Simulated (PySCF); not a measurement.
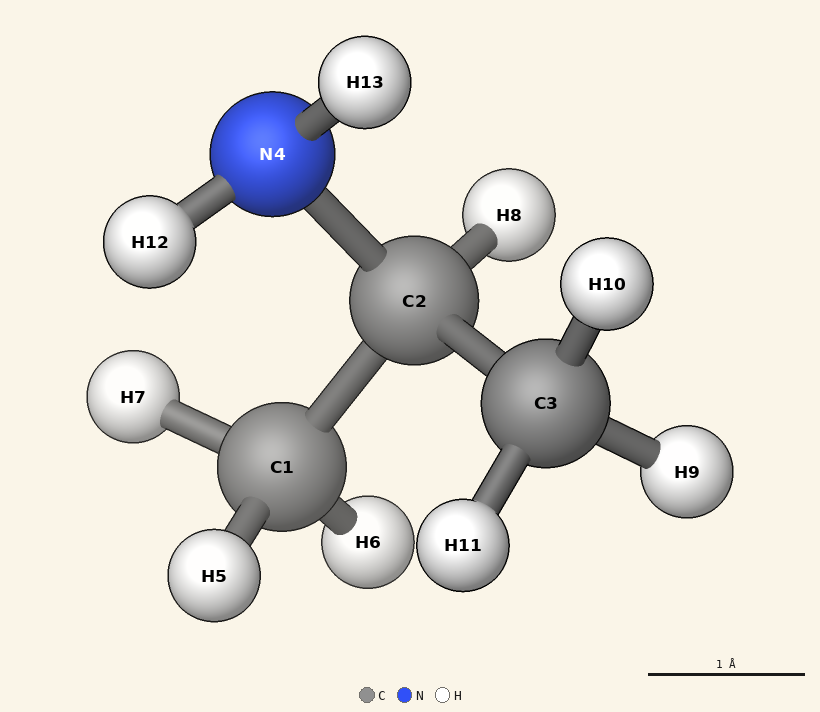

Orthographic view with a scale bar. Geometry: a frame of a GFN2-xTB molecular-dynamics simulation, not a minimum.

Give an XYZ file in the frame of the picture: x to the right, y up, z towards the viewer, origin at the mean of the atomic positions.

```xyz
13
C3H9N
C   -0.66  -0.69  -0.92
C    0.19   0.38  -0.31
C    1.03  -0.28   0.76
N   -0.72   1.32   0.34
H   -1.10  -1.38  -0.25
H   -0.11  -1.17  -1.64
H   -1.62  -0.24  -1.44
H    0.79   0.93  -1.05
H    1.93  -0.72   0.25
H    1.42   0.49   1.31
H    0.50  -1.19   1.22
H   -1.51   0.76   0.68
H   -0.13   1.78   1.05
```

Cost: the PBE0/pcSseg-1 NMR shielding run behind this (13 atoms in its input) took 17 s (wall time) on one thread (processor not recorded).
